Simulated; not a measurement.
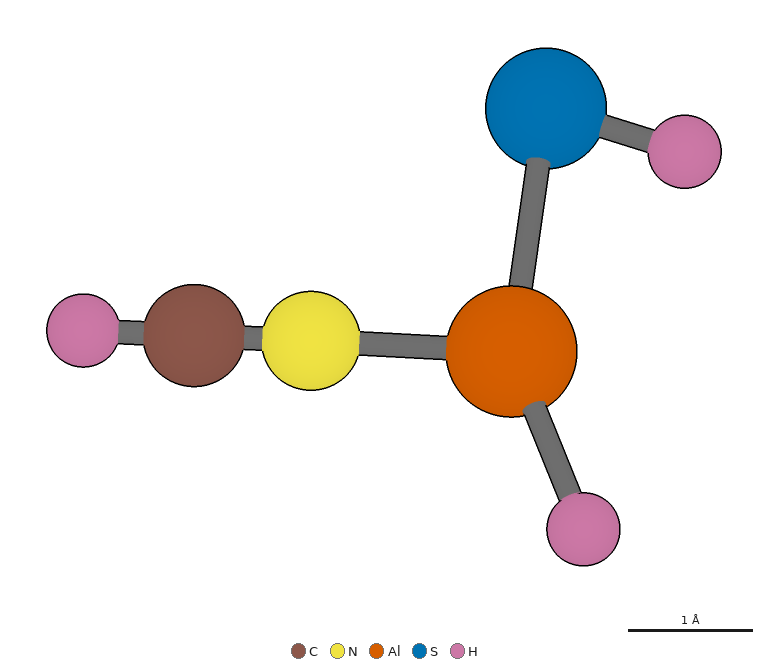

The structure as it stands in the input.

Input:

```yaml
crystal:
  periodic: [false, false, false]
  atoms:
    - {symbol: C, position_ang: [-0.449391, -1.723122, -0.331536]}
    - {symbol: N, position_ang: [-0.236069, -0.803572, -0.335236]}
    - {symbol: Al, position_ang: [0.127828, 0.774377, -0.355954]}
    - {symbol: S, position_ang: [0.468627, 0.889546, 1.781406]}
    - {symbol: H, position_ang: [-0.651340, -2.593893, -0.327623]}
    - {symbol: H, position_ang: [0.061077, 1.453327, -1.884700]}
    - {symbol: H, position_ang: [0.679267, 2.003337, 1.453642]}
basis:
  gaussian: {orbitals: def2-SVP}
total_charge: 1
hamiltonian: {xc: pbe, dispersion: d4}
relax: {f_tol: 0.03, max_steps: 250}
```

It was started with:

```sh
dft run in.yaml --threads 2 --pin off --events-out ev --progress --plain --max-ram 4352MiB
```

Output (its end):

```
mean field -19982.78879765 eV, -734.3539434929 hartree, gradient 1.2e-5 eV, S^2 0.000000; 1 other end points of the search recorded, 0 dependent functions left out
the calculation of the forces begins
reference -19982.78883508 eV, -734.3539448684 hartree; 22, 22 occupied and 57, 57 virtual orbitals, 902 factors
Total energy: -19982.91225409 eV, -734.3584804335 hartree
Atom 0 at    -0.563135    -2.123519    -0.472108 Å, force     0.005855     0.025404    -0.000360 eV/Å
Atom 1 at    -0.290905    -0.997825    -0.400855 Å, force    -0.002337    -0.013373     0.005367 eV/Å
Atom 2 at     0.170288     0.916920    -0.292217 Å, force    -0.001984    -0.001907    -0.010546 eV/Å
Atom 3 at     0.553109     1.243801     1.796635 Å, force     0.002067     0.002980     0.009278 eV/Å
Atom 4 at    -0.820340    -3.187843    -0.538217 Å, force    -0.002350    -0.008766    -0.002147 eV/Å
Atom 5 at     0.115307     1.577900    -1.712964 Å, force     0.000378    -0.000106     0.002724 eV/Å
Atom 6 at     0.835674     2.570566     1.619725 Å, force    -0.001629    -0.004233    -0.004317 eV/Å
Dipole moment:    -0.295858    -0.850742    -0.667455 e Å
```

Timing: a run of the calculation behind this (7 atoms in its input) took 14 s of wall time on 2 threads of Arm Neoverse V2. The host was shared, and the program was a development build.
